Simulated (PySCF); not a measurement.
## Single-point calculation, with input and output: AlH₃Br (charge −1)

System: AlH₃Br, charge −1.
Method: B2PLYP/STO-3G, RKS (PySCF 2.14.0).

A bond length was changed on purpose from its optimised value.

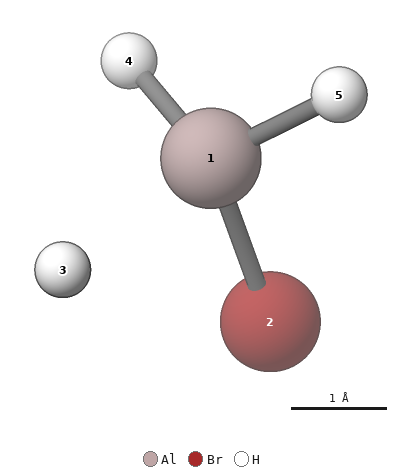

The structure as given in the input (ball-and-stick view, seen at an oblique angle; atoms are numbered from 1 in the order of the input). Sticks mark near contacts. Bond lengths as drawn: Al–Br 2.30 Å and Al–H 1.60 Å.

## The input (calc.py)
```python
from pyscf import gto, dft, mp

mol = gto.M(
    atom='''
Al     0.094122    -1.192835     0.334281
Br    -1.332358    -1.170835     2.143961
H      0.134100     1.487580    -0.738230
H     -0.501298    -2.249905    -0.714849
H      1.534362    -1.639185     0.881521
''',
    max_memory=1860,
    verbose=3,
    spin=0,
    basis='sto-3g',
    charge=-1,
)

myscf = dft.RKS(mol)
myscf.xc = '0.53*HF + 0.47*B88, 0.73*LYP'
myscf.grids.level = 5
myscf.conv_tol = 1e-10
myscf.kernel()
if not myscf.converged:
    myscf = myscf.newton().run(myscf.mo_coeff, myscf.mo_occ)

pt = mp.MP2(myscf, frozen=14).run()
etot = myscf.e_tot + 0.27 * pt.e_corr
print('PT2 part  %.8f' % (0.27 * pt.e_corr))
print('E = %.10f Eh' % etot)
```

Hardware: 1 thread of Arm Neoverse V2, 24 GiB of memory available, shared host.

Launched with:
```bash
OMP_NUM_THREADS=1 python calc.py
```

## The program's output
```
converged SCF energy = -2786.59516436129
E(RMP2) = -2786.68947276393  E_corr = -0.0943084026376681
E(SCS-RMP2) = -2786.70517476448  E_corr = -0.110010403193311
PT2 part  -0.02546327
E = -2786.6206276300 Eh
```

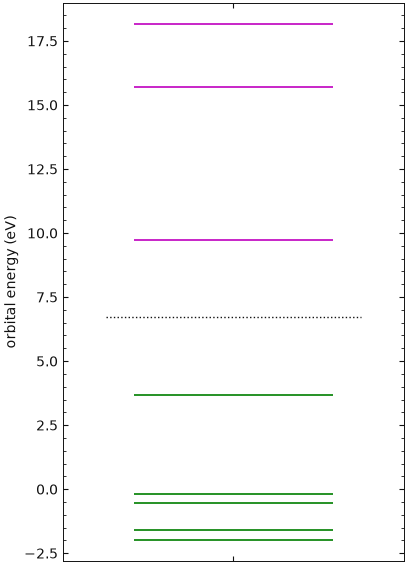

Orbital energies near the frontier; the dotted line parts filled from empty levels, and levels within 0.02 eV of each other stand side by side. Highest filled 3.68 eV, lowest empty 9.74 eV, 6.06 eV apart.

## Results in brief

- outcome: converged
- total energy: −2786.620628 hartree
- SCF energy: −2786.595164 hartree
- basis functions: 30
- HOMO: 3.68 eV
- LUMO: 9.74 eV
- wall time: 3.6 s
- peak memory: 0.24 GiB
